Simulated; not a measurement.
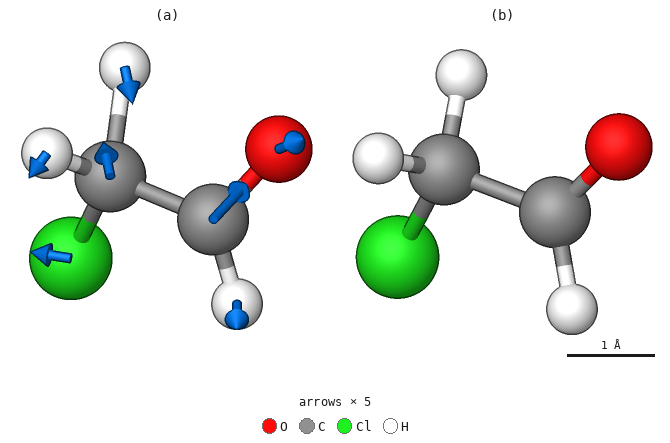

The structure of C2H3ClO before (left) and after (right) a relaxation, at one scale. The blue arrows give the displacements, 5 times their true length.

The picture is a ball-and-stick view, seen from a free direction.

Theory: RKS SPW92/aug-cc-pVDZ.

The input:
```yaml
crystal:
  periodic: [false, false, false]
  atoms:
    - {symbol: O, position_ang: [-1.180524, 1.369051, -0.336059]}
    - {symbol: C, position_ang: [-0.163472, 0.805686, -0.531468]}
    - {symbol: C, position_ang: [0.147876, -0.225534, 0.387715]}
    - {symbol: Cl, position_ang: [0.853840, -1.581437, -0.429982]}
    - {symbol: H, position_ang: [0.307412, 0.769881, -1.466984]}
    - {symbol: H, position_ang: [-0.968432, -0.707713, 0.989412]}
    - {symbol: H, position_ang: [0.584614, 0.118534, 1.279985]}
basis:
  gaussian: {orbitals: aug-cc-pVDZ}
hamiltonian: {xc: {name: SPW92}}
relax: {f_tol: 0.0001, max_steps: 2}
output: {forces: true}
```

Run as
```bash
dft run in.yaml --threads 2 --pin off --events-out ev --progress --plain --max-ram 4352MiB
```

### Summarise the run.

The relaxation stopped without meeting its thresholds, so the last structure isn't shown to be converged. The input was poor on purpose: steps. After 1 geometry step the energy has fallen by 1.147 eV. Largest force component: 3.7 eV/Å at the start, 3.3 eV/Å at the end. The atom that moves furthest after the best rigid fit is C2 (0.20 Å). Largest moves by element: C 0.20 Å, O 0.13 Å, H 0.12 Å, Cl 0.10 Å. Near-neighbour distances that change, for instance: C3–H6 1.357 → 1.170 Å, C2–H5 1.048 → 1.143 Å, O1–C2 1.179 → 1.242 Å, C3–H7 1.051 → 1.105 Å. Bond angles that change, for instance: H6–C3–H7 94.7° → 103.5°, C2–C3–H6 111.5° → 105.6°, Cl4–C3–H7 119.2° → 113.4°. Cost: 2 s on 2 threads of Arm Neoverse V2, on a shared host.
